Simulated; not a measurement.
**C$_{6}$HF$_{5}$ (charge −1): geometry relaxation**

C$_{6}$HF$_{5}$, charge −1, multiplicity 2, computed with UKS PBE0-D4/def2-TZVPD.

Figures and captions count atoms from 1; the log counts them from 0 in places.

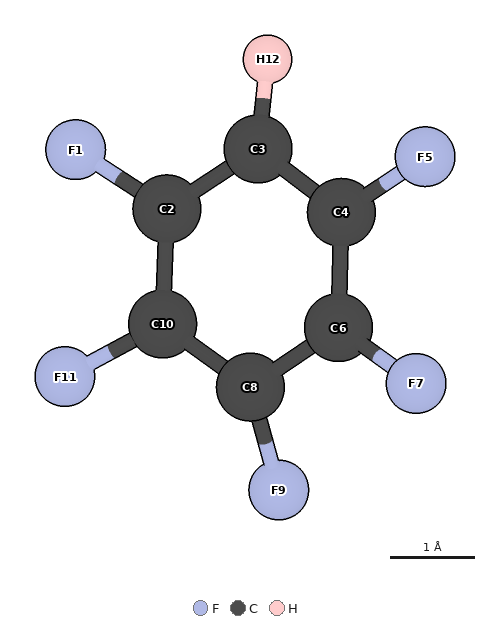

Figure 1. The starting structure (ball-and-stick view, seen at a tilt; atoms are numbered from 1 in the order of the input).

## Input file
```yaml
crystal:
  periodic: [false, false, false]
  atoms:
    - { symbol: F, position_ang: [2.69613098, -1.09629564, 0.15930092] }
    - { symbol: C, position_ang: [1.38088438, -0.68325833, 0.02452671] }
    - { symbol: C, position_ang: [0.38034063, -1.67094121, -0.07874038] }
    - { symbol: C, position_ang: [-0.94999452, -1.21190212, -0.01240131] }
    - { symbol: F, position_ang: [-1.96344344, -2.15351171, 0.07056236] }
    - { symbol: C, position_ang: [-1.26827806, 0.13677367, 0.05708135] }
    - { symbol: F, position_ang: [-2.59115602, 0.50145769, 0.28884917] }
    - { symbol: C, position_ang: [-0.25616136, 1.12402201, 0.06488573] }
    - { symbol: F, position_ang: [-0.52120928, 2.34647264, -0.67486749] }
    - { symbol: C, position_ang: [1.08202414, 0.66986567, 0.0914167] }
    - { symbol: F, position_ang: [2.11176558, 1.57108824, 0.34225918] }
    - { symbol: H, position_ang: [0.62164695, -2.71973091, -0.29871294] }
magnetization:
  spin_polarized: true
  initial_magnetization: 1
total_charge: -1
basis:
  gaussian: { orbitals: def2-TZVPD }
hamiltonian:
  xc: pbe0
  dispersion: d4
relax:
  f_tol: 0.002
  max_steps: 150
```

Launch command:
```bash
dft run input.yaml --threads 8 --pin off --max-ram 22528MiB --backend cpu --events-out ev --progress --plain --runs-dir out
```

## Output
```
The last accepted step is kept in [file] (removed where the run ends without a failure and the disk answers)
Engine: dft, aarch64-unknown-linux-gnu
Functional definition: PBE0
  parameter a = 0.25
  parameter kappa = 0.804
  parameter beta = 0.06672455060314922
  exchange = (1 - a)*pbe_x(kappa = kappa, mu = beta*pi^2/3) + a*exact_x
  correlation = pbe_c(beta = beta)
2080 factors; their error is unknown
mean field evaluation 1: about -19805.2812 eV, gradient 3.1e1 eV
mean field evaluation 2: about -19803.0595 eV, gradient 3.6e1 eV
mean field evaluation 4: about -19809.3229 eV, gradient 3.0e0 eV
mean field evaluation 8: about -19809.3588 eV, gradient 2.0e-1 eV
mean field evaluation 16: about -19809.4023 eV, gradient 1.3e-3 eV
mean field -19809.40231253 eV, -727.9821076902 hartree, gradient 1.8e-5 eV, S^2 0.761267; 0 other end points of the search recorded, 0 dependent functions left out
the calculation of the forces begins
reference -19809.40236860 eV, -727.9821097509 hartree; 42, 41 occupied and 389, 390 virtual orbitals, 2080 factors
relax step   1: F+E_penalty+E_count = -19809.71833448 eV  Δ(F+E_penalty+E_count) = +0.000e0 eV  max|allowed force component| = 8.547e-1 eV/Å  Δτ_max = 0.0000 Å  (51 SCF iters, accepted)
these checks for a lower state are left out or cut short: starts, cluster_reference, orbital_swaps, neighbouring_geometries, increment
2080 factors; their error is unknown
mean field evaluation 32: about -19809.4886 eV, gradient 1.4e-5 eV
mean field -19809.48857134 eV, -727.9852776430 hartree, gradient 1.4e-5 eV, S^2 0.761078; 0 other end points of the search recorded, 0 dependent functions left out
the calculation of the forces begins
reference -19809.48862683 eV, -727.9852796825 hartree; 42, 41 occupied and 389, 390 virtual orbitals, 2080 factors
relax step   2: F+E_penalty+E_count = -19809.80722536 eV  Δ(F+E_penalty+E_count) = -8.889e-2 eV  max|allowed force component| = 3.930e-1 eV/Å  Δτ_max = 0.0357 Å  (53 SCF iters, accepted)
these checks for a lower state are left out or cut short: starts, cluster_reference, orbital_swaps, neighbouring_geometries, increment
2080 factors; their error is unknown
mean field -19809.50355274 eV, -727.9858281994 hartree, gradient 1.6e-5 eV, S^2 0.760748; 0 other end points of the search recorded, 0 dependent functions left out
the calculation of the forces begins
reference -19809.50360760 eV, -727.9858302155 hartree; 42, 41 occupied and 389, 390 virtual orbitals, 2080 factors
relax step   3: F+E_penalty+E_count = -19809.82336197 eV  Δ(F+E_penalty+E_count) = -1.614e-2 eV  max|allowed force component| = 1.922e-1 eV/Å  Δτ_max = 0.0239 Å  (53 SCF iters, accepted)
these checks for a lower state are left out or cut short: starts, cluster_reference, orbital_swaps, neighbouring_geometries, increment
2080 factors; their error is unknown
mean field -19809.50444728 eV, -727.9858610733 hartree, gradient 2.6e-5 eV, S^2 0.760802; 0 other end points of the search recorded, 0 dependent functions left out
the calculation of the forces begins
reference -19809.50450208 eV, -727.9858630870 hartree; 42, 41 occupied and 389, 390 virtual orbitals, 2080 factors
relax step   4: F+E_penalty+E_count = -19809.82423592 eV  Δ(F+E_penalty+E_count) = -8.739e-4 eV  max|allowed force component| = 8.720e-2 eV/Å  Δτ_max = 0.0065 Å  (55 SCF iters, accepted)
these checks for a lower state are left out or cut short: starts, cluster_reference, orbital_swaps, neighbouring_geometries, increment
2080 factors; their error is unknown
mean field -19809.50424405 eV, -727.9858536046 hartree, gradient 1.4e-5 eV, S^2 0.760616; 0 other end points of the search recorded, 0 dependent functions left out
the calculation of the forces begins
reference -19809.50429864 eV, -727.9858556107 hartree; 42, 41 occupied and 389, 390 virtual orbitals, 2080 factors
relax step   5: F+E_penalty+E_count = -19809.82396944 eV  Δ(F+E_penalty+E_count) = +2.665e-4 eV  max|allowed force component| = 5.746e-2 eV/Å  Δτ_max = 0.0219 Å  (55 SCF iters, rejected (line search))
these checks for a lower state are left out or cut short: starts, cluster_reference, orbital_swaps, neighbouring_geometries, increment
2080 factors; their error is unknown
mean field -19809.50476551 eV, -727.9858727679 hartree, gradient 1.5e-5 eV, S^2 0.760765; 0 other end points of the search recorded, 0 dependent functions left out
the calculation of the forces begins
reference -19809.50482023 eV, -727.9858747789 hartree; 42, 41 occupied and 389, 390 virtual orbitals, 2080 factors
relax step   6: F+E_penalty+E_count = -19809.82448308 eV  Δ(F+E_penalty+E_count) = -2.472e-4 eV  max|allowed force component| = 1.599e-2 eV/Å  Δτ_max = 0.0092 Å  (54 SCF iters, accepted)
these checks for a lower state are left out or cut short: starts, cluster_reference, orbital_swaps, neighbouring_geometries, increment
2080 factors; their error is unknown
mean field evaluation 64: about -19809.5048 eV, gradient 4.9e-4 eV
mean field -19809.50477421 eV, -727.9858730877 hartree, gradient 1.5e-5 eV, S^2 0.760766; 0 other end points of the search recorded, 0 dependent functions left out
the calculation of the forces begins
reference -19809.50482894 eV, -727.9858750988 hartree; 42, 41 occupied and 389, 390 virtual orbitals, 2080 factors
relax step   7: F+E_penalty+E_count = -19809.82448961 eV  Δ(F+E_penalty+E_count) = -6.529e-6 eV  max|allowed force component| = 2.992e-3 eV/Å  Δτ_max = 0.0005 Å  (53 SCF iters, accepted)
these checks for a lower state are left out or cut short: starts, cluster_reference, orbital_swaps, neighbouring_geometries, increment
2080 factors; their error is unknown
mean field -19809.50477434 eV, -727.9858730925 hartree, gradient 2.7e-5 eV, S^2 0.760770; 0 other end points of the search recorded, 0 dependent functions left out
the calculation of the forces begins
reference -19809.50482907 eV, -727.9858751037 hartree; 42, 41 occupied and 389, 390 virtual orbitals, 2080 factors
relax step   8: F+E_penalty+E_count = -19809.82449082 eV  Δ(F+E_penalty+E_count) = -1.206e-6 eV  max|allowed force component| = 6.613e-4 eV/Å  Δτ_max = 0.0004 Å  (51 SCF iters, accepted)
2080 factors; their error is unknown
mean field evaluation 96: about -19809.5048 eV, gradient 3.1e-3 eV
```

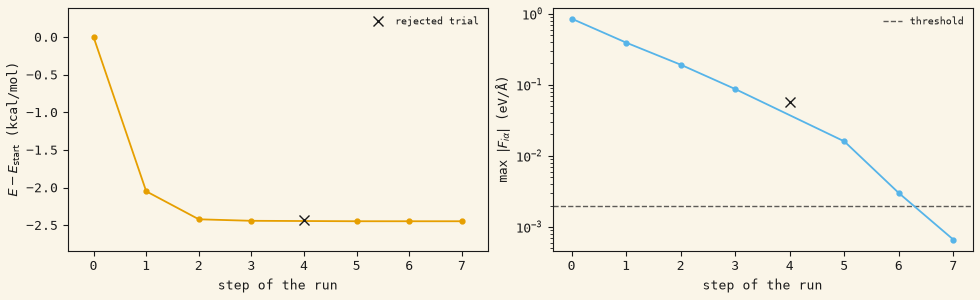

Figure 2. Progress of the relaxation, step by step (the first geometry is step 0 here and step 1 in the log).

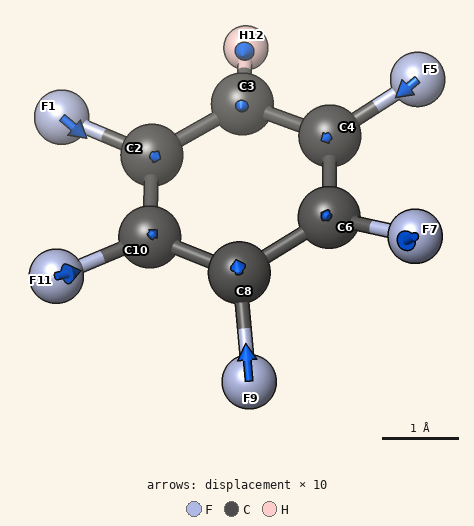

Figure 3. The starting structure with the displacements as blue arrows, magnified 10 times (ball-and-stick view, seen at a tilt). The two geometries are laid on each other by the best rigid fit. F9 moves most after the best rigid fit: 0.053 Å. By element the largest moves are F 0.053 Å, H 0.036 Å, C 0.024 Å. Among the contacts that change: C8–F9 1.453 → 1.418 Å, C10–F11 1.391 → 1.367 Å, C4–F5 1.386 → 1.361 Å, C2–C10 1.387 → 1.367 Å. The energy falls by 2.45 kcal/mol in 7 geometry steps. Largest force component: 0.85 eV/Å at the start, 0.00066 eV/Å at the end. The line search rejected the trial step at point 4 (counted from 0) and went back. (Atoms are counted from 1 in the order of the input.)

```
mean field -19809.50477434 eV, -727.9858730925 hartree, gradient 2.5e-5 eV, S^2 0.760770; 1 other end points of the search recorded, 0 dependent functions left out
the calculation of the forces begins
reference -19809.50482907 eV, -727.9858751037 hartree; 42, 41 occupied and 389, 390 virtual orbitals, 2080 factors
Total energy: -19809.82454554 eV, -727.9976244674 hartree
Atom 0 at     2.661384    -1.080687     0.134972 Å, force     0.000306    -0.000012    -0.000049 eV/Å
Atom 1 at     1.365939    -0.677075     0.025947 Å, force    -0.000470     0.000274     0.000003 eV/Å
Atom 2 at     0.376960    -1.656328    -0.069897 Å, force    -0.000090    -0.000661    -0.000005 eV/Å
Atom 3 at    -0.940104    -1.200409    -0.009089 Å, force     0.000179    -0.000099    -0.000127 eV/Å
Atom 4 at    -1.937089    -2.124277     0.065119 Å, force     0.000231     0.000281    -0.000077 eV/Å
Atom 5 at    -1.254316     0.128397     0.055892 Å, force    -0.000188    -0.000008     0.000175 eV/Å
Atom 6 at    -2.557459     0.490796     0.250705 Å, force    -0.000226     0.000135    -0.000036 eV/Å
Atom 7 at    -0.255040     1.117898     0.088028 Å, force     0.000493    -0.000259     0.000190 eV/Å
Atom 8 at    -0.513395     2.305368    -0.643004 Å, force    -0.000073    -0.000005    -0.000159 eV/Å
Atom 9 at     1.073897     0.656763     0.091288 Å, force     0.000055     0.000546     0.000130 eV/Å
Atom 10 at     2.086807     1.544802     0.321311 Å, force    -0.000202    -0.000270    -0.000096 eV/Å
Atom 11 at     0.614965    -2.691208    -0.277114 Å, force    -0.000016     0.000077     0.000050 eV/Å
Dipole moment:     0.105631    -0.463970    -0.021895 e Å
```

## Trajectory as extended XYZ (Å, eV, eV/Å), 8 frames, from step=1 to step=8
```
12
Properties=species:S:1:pos:R:3:forces:R:3 step=1 energy=-19809.71833
F     2.6961   -1.0963    0.1593   -0.8547   0.2632  -0.1077
C     1.3809   -0.6833    0.0245    0.0168   0.2882   0.1281
C     0.3803   -1.6709   -0.0787   -0.0444   0.1670  -0.0528
C    -0.9500   -1.2119   -0.0124   -0.1618   0.2213   0.0885
F    -1.9634   -2.1535    0.0706    0.6785   0.6175  -0.0547
C    -1.2683    0.1368    0.0571   -0.0954  -0.4344  -0.0027
F    -2.5912    0.5015    0.2888    0.8476  -0.2188  -0.1453
C    -0.2562    1.1240    0.0649   -0.0238   0.1688  -0.1519
F    -0.5212    2.3465   -0.6749    0.1491  -0.6994   0.3325
C     1.0820    0.6699    0.0914    0.2825  -0.3453  -0.0130
F     2.1118    1.5711    0.3423   -0.6688  -0.5684  -0.1468
H     0.6216   -2.7197   -0.2987   -0.1256   0.5405   0.1257
12
Properties=species:S:1:pos:R:3:forces:R:3 step=2 energy=-19809.80723
F     2.6722   -1.0872    0.1452   -0.3930   0.1342  -0.0445
C     1.3678   -0.6774    0.0277    0.1822   0.0131   0.0227
C     0.3772   -1.6582   -0.0778    0.0074   0.0433  -0.0156
C    -0.9413   -1.2014   -0.0108   -0.2017  -0.0655   0.0324
F    -1.9446   -2.1349    0.0659    0.3018   0.2934  -0.0312
C    -1.2567    0.1326    0.0574   -0.2366  -0.1637   0.0872
F    -2.5683    0.4928    0.2821    0.3880  -0.0944  -0.0928
C    -0.2548    1.1177    0.0820   -0.0766   0.2997  -0.2312
F    -0.5133    2.3120   -0.6797    0.0655  -0.3114   0.2237
C     1.0736    0.6613    0.0927    0.2986  -0.0455   0.0914
F     2.0947    1.5526    0.3420   -0.3020  -0.2496  -0.0896
H     0.6160   -2.6958   -0.2924   -0.0335   0.1465   0.0475
12
Properties=species:S:1:pos:R:3:forces:R:3 step=3 energy=-19809.82336
F     2.6591   -1.0817    0.1335    0.0188   0.0047   0.0053
C     1.3645   -0.6761    0.0262    0.0405  -0.0313  -0.0007
C     0.3765   -1.6542   -0.0731    0.0054  -0.0034   0.0105
C    -0.9389   -1.1989   -0.0084   -0.0359  -0.0500  -0.0208
F    -1.9347   -2.1242    0.0592   -0.0144  -0.0010   0.0131
C    -1.2535    0.1290    0.0601   -0.0624  -0.0042  -0.0102
F    -2.5574    0.4883    0.2613    0.0199   0.0078  -0.0078
C    -0.2545    1.1157    0.0862   -0.0428   0.1922  -0.0269
F    -0.5126    2.3055   -0.6577    0.0226  -0.1138   0.0675
C     1.0725    0.6568    0.0954    0.0608   0.0223  -0.0170
F     2.0873    1.5430    0.3275   -0.0176   0.0001  -0.0039
H     0.6143   -2.6891   -0.2760    0.0051  -0.0233  -0.0092
12
Properties=species:S:1:pos:R:3:forces:R:3 step=4 energy=-19809.82424
F     2.6602   -1.0810    0.1340    0.0123   0.0015   0.0014
C     1.3655   -0.6763    0.0257    0.0011  -0.0035   0.0024
C     0.3766   -1.6548   -0.0723    0.0086  -0.0041   0.0003
C    -0.9398   -1.1995   -0.0104   -0.0103   0.0007   0.0095
F    -1.9358   -2.1240    0.0620   -0.0128  -0.0053   0.0005
C    -1.2542    0.1293    0.0584   -0.0119  -0.0395  -0.0055
F    -2.5573    0.4892    0.2569   -0.0049   0.0124  -0.0033
C    -0.2549    1.1171    0.0887   -0.0234   0.0872  -0.0246
F    -0.5124    2.3031   -0.6516    0.0047  -0.0260   0.0285
C     1.0732    0.6574    0.0937    0.0325  -0.0296  -0.0037
F     2.0870    1.5436    0.3247    0.0019   0.0151  -0.0004
H     0.6146   -2.6901   -0.2756    0.0023  -0.0091  -0.0051
12
Properties=species:S:1:pos:R:3:forces:R:3 step=5 energy=-19809.82397 accepted=F
F     2.6606   -1.0819    0.1378    0.0139   0.0014   0.0028
C     1.3657   -0.6776    0.0271    0.0012  -0.0056  -0.0221
C     0.3769   -1.6563   -0.0699    0.0071  -0.0063   0.0237
C    -0.9397   -1.2008   -0.0078    0.0002  -0.0032  -0.0161
F    -1.9357   -2.1251    0.0694   -0.0166  -0.0051   0.0005
C    -1.2538    0.1278    0.0550   -0.0090   0.0127  -0.0369
F    -2.5577    0.4897    0.2425   -0.0111   0.0126   0.0210
C    -0.2547    1.1167    0.0851   -0.0065   0.0285   0.0575
F    -0.5149    2.3122   -0.6318    0.0085  -0.0440  -0.0159
C     1.0738    0.6560    0.0899    0.0037   0.0173  -0.0280
F     2.0876    1.5439    0.3147    0.0034   0.0137   0.0181
H     0.6147   -2.6905   -0.2778    0.0051  -0.0220  -0.0047
12
Properties=species:S:1:pos:R:3:forces:R:3 step=6 energy=-19809.82448
F     2.6613   -1.0808    0.1348    0.0026   0.0001  -0.0004
C     1.3661   -0.6769    0.0256   -0.0081   0.0039   0.0022
C     0.3769   -1.6561   -0.0702   -0.0002  -0.0022   0.0023
C    -0.9402   -1.2003   -0.0090    0.0043   0.0045  -0.0043
F    -1.9370   -2.1244    0.0648    0.0000   0.0012   0.0013
C    -1.2545    0.1286    0.0559    0.0003  -0.0160   0.0005
F    -2.5577    0.4904    0.2505   -0.0017   0.0049   0.0011
C    -0.2550    1.1177    0.0882    0.0002   0.0094   0.0014
F    -0.5132    2.3053   -0.6428   -0.0014   0.0030  -0.0017
C     1.0739    0.6570    0.0914    0.0060  -0.0121  -0.0018
F     2.0871    1.5446    0.3212   -0.0018   0.0033   0.0008
H     0.6149   -2.6911   -0.2764   -0.0001  -0.0001  -0.0013
12
Properties=species:S:1:pos:R:3:forces:R:3 step=7 energy=-19809.82449
F     2.6614   -1.0807    0.1350   -0.0001   0.0004   0.0004
C     1.3660   -0.6771    0.0260   -0.0028  -0.0003  -0.0020
C     0.3769   -1.6563   -0.0700    0.0018  -0.0010   0.0001
C    -0.9402   -1.2004   -0.0094    0.0018   0.0030   0.0026
F    -1.9370   -2.1243    0.0652   -0.0018  -0.0011  -0.0009
C    -1.2544    0.1284    0.0558   -0.0001  -0.0025  -0.0013
F    -2.5576    0.4907    0.2506    0.0011   0.0009   0.0002
C    -0.2550    1.1178    0.0880   -0.0012   0.0012   0.0010
F    -0.5134    2.3055   -0.6426   -0.0001   0.0002  -0.0009
C     1.0739    0.6568    0.0912    0.0014  -0.0021   0.0007
F     2.0869    1.5447    0.3212   -0.0001   0.0013   0.0003
H     0.6150   -2.6912   -0.2769    0.0001  -0.0001  -0.0003
12
Properties=species:S:1:pos:R:3:forces:R:3 step=8 energy=-19809.82449
F     2.6614   -1.0807    0.1350    0.0003   0.0000   0.0000
C     1.3659   -0.6771    0.0259   -0.0005   0.0003   0.0000
C     0.3770   -1.6563   -0.0699   -0.0001  -0.0007   0.0000
C    -0.9401   -1.2004   -0.0091    0.0002  -0.0001  -0.0001
F    -1.9371   -2.1243    0.0651    0.0002   0.0003  -0.0001
C    -1.2543    0.1284    0.0559   -0.0002   0.0000   0.0002
F    -2.5575    0.4908    0.2507   -0.0002   0.0001   0.0000
C    -0.2550    1.1179    0.0880    0.0005  -0.0003   0.0002
F    -0.5134    2.3054   -0.6430   -0.0001   0.0000  -0.0002
C     1.0739    0.6568    0.0913    0.0001   0.0005   0.0001
F     2.0868    1.5448    0.3213   -0.0002  -0.0003  -0.0001
H     0.6150   -2.6912   -0.2771    0.0000   0.0001   0.0001
```

## Key numbers

| quantity | value |
| --- | --- |
| outcome | converged |
| total energy | −19809.8245 eV |
| mean-field energy | −19809.5048 eV |
| ⟨S²⟩ | 0.761 |
| SCF solution under orbital rotations | stable |
| largest force (length of the vector) at the end | 0.001 eV/Å |
| hardware | 8 threads of Arm Neoverse V1, 24 GiB of memory available, shared host |
| wall time | 3.2 min (CPU time 25 min) |
| peak memory | 2.9 GiB |
